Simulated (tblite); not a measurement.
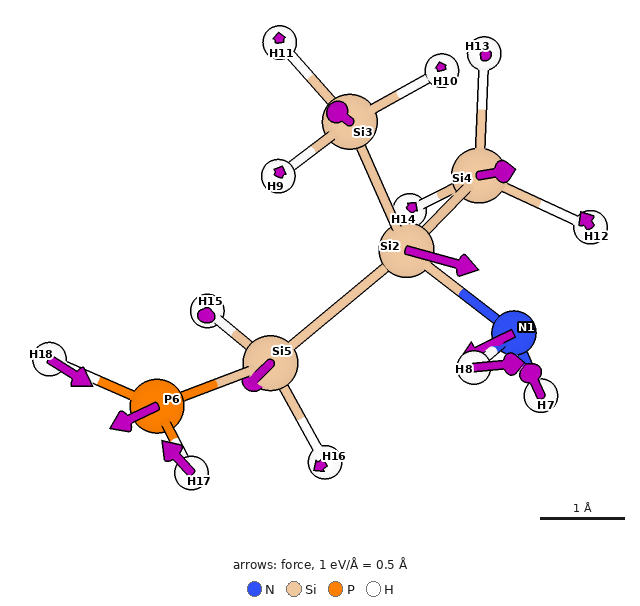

Starting geometry of Si4PNH12 with the computed forces as purple arrows. Style: ball-and-stick. Shown from a free direction.

Method: GFN2-xTB geometry optimisation, gas phase in tblite. 

Question: Is this structure relaxed? If not, where do the atoms go?

Answer: It isn't relaxed: the largest force vector, on Si2, is 2.00 eV/Å. The final displacements follow the starting forces only in part (cosine between the two patterns 0.35). Over 86 geometry steps the energy falls by 2.033 eV. The atom that moves furthest after the best rigid fit is H18 (0.86 Å). Largest moves by element: H 0.86 Å, P 0.39 Å, Si 0.30 Å, N 0.14 Å. Some distances before and after: Si2–Si5 2.216 → 2.375 Å, Si2–Si3 2.228 → 2.341 Å, Si5–P6 2.132 → 2.244 Å, N1–Si2 1.801 → 1.744 Å. Bond angles that change, for instance: H17–P6–H18 119.5° → 92.1°, Si5–P6–H17 120.6° → 95.4°, Si5–P6–H18 119.7° → 95.0°. Cost: 0.82 s on 1 thread of Arm Neoverse V2, with other jobs on the host.
